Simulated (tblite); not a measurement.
# Frequency calculation, with input and output: CH7B2 (charge −1)

System: CH7B2, charge −1.
Method: GFN2-xTB harmonic vibrations, gas phase (tblite 0.8.0).

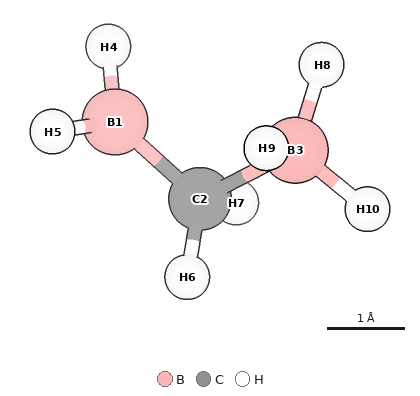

*The input geometry (ball-and-stick view, seen at an oblique angle; atoms are numbered from 1 in the order of the input).*

## Results in brief

```json
{"quantity": "outcome", "value": "converged"}
{"quantity": "total energy", "value": "−227.3517 eV"}
{"quantity": "zero-point energy", "value": "46.5620 kcal/mol"}
{"quantity": "hardware", "value": "1 CPU thread, shared host"}
{"quantity": "peak memory", "value": "0.37 GiB"}
```

## Input
```
{"job": {"kind": "ir", "xc": "GFN2-xTB", "basis": "xTB"}, "charge": -1, "multiplicity": 1}
B     -0.462859     1.107921    -0.096288
C     -0.683025    -0.380801    -0.161133
B      0.903585    -0.988318     0.227385
H     -0.109315     1.733116    -1.044430
H     -0.595263     1.719287     0.915416
H     -1.340431    -0.830210     0.585510
H     -0.914703    -0.818647    -1.133858
H      1.723445    -0.626603    -0.593570
H      1.247477    -0.635391     1.338560
H      0.806334    -2.202364     0.197996
```

The first line tells a small driver script what to run in tblite; the rest is the geometry in Å.

Command:
```bash
OMP_NUM_THREADS=1 python <driver script> task.json out
```

## Log
```
mode    cm-1     km/mol
  1     129.6      0.10
  2     209.9     11.27
  3     390.2      0.01
  4     642.1     52.61
  5     676.7      5.37
  6     770.2      2.15
  7     807.6     10.82
  8     847.9    180.44
  9     995.1     79.63
 10    1064.6    100.19
 11    1093.2      9.03
 12    1097.5      0.92
 13    1160.4    390.37
 14    1267.5    290.45
 15    1272.8    111.81
 16    1275.1     18.02
 17    1527.4      7.22
 18    2144.5    579.62
 19    2174.0    532.21
 20    2268.5    304.07
 21    2423.2    442.12
 22    2455.3    332.26
 23    2928.9    239.85
 24    2948.3    127.58
ZPE 194.815  H(298)-E 210.543  G(298)-E 126.327 kJ/mol  S 282.46 J/(mol K)
```

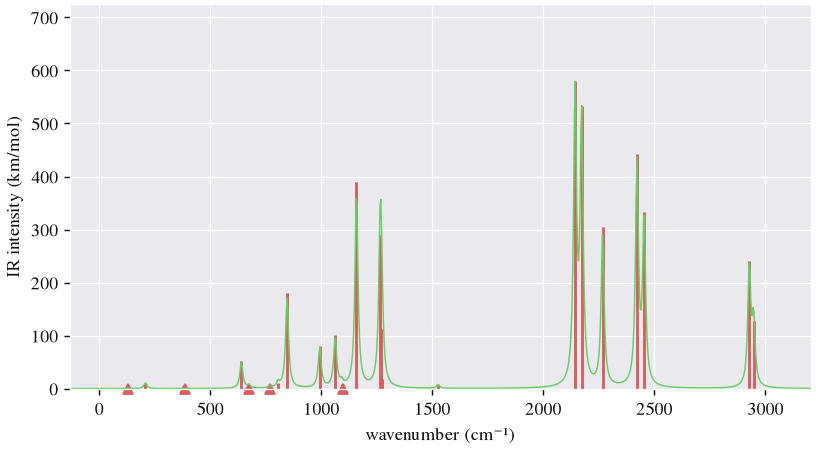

*Harmonic infrared spectrum, unscaled: sticks (degenerate modes added up, dark ones marked on the axis) with a Lorentzian envelope of 16 cm⁻¹ full width, scaled to the tallest stick.*

24 modes from 130 to 2948 cm⁻¹, none imaginary. The strongest line is at 2144 cm⁻¹ (580 km/mol).

Run time: the GFN2-xTB harmonic vibrations run behind this (10 atoms in its input) took 0.12 s of wall time on one thread of Arm Neoverse V2. The machine was shared, so the time is rough.
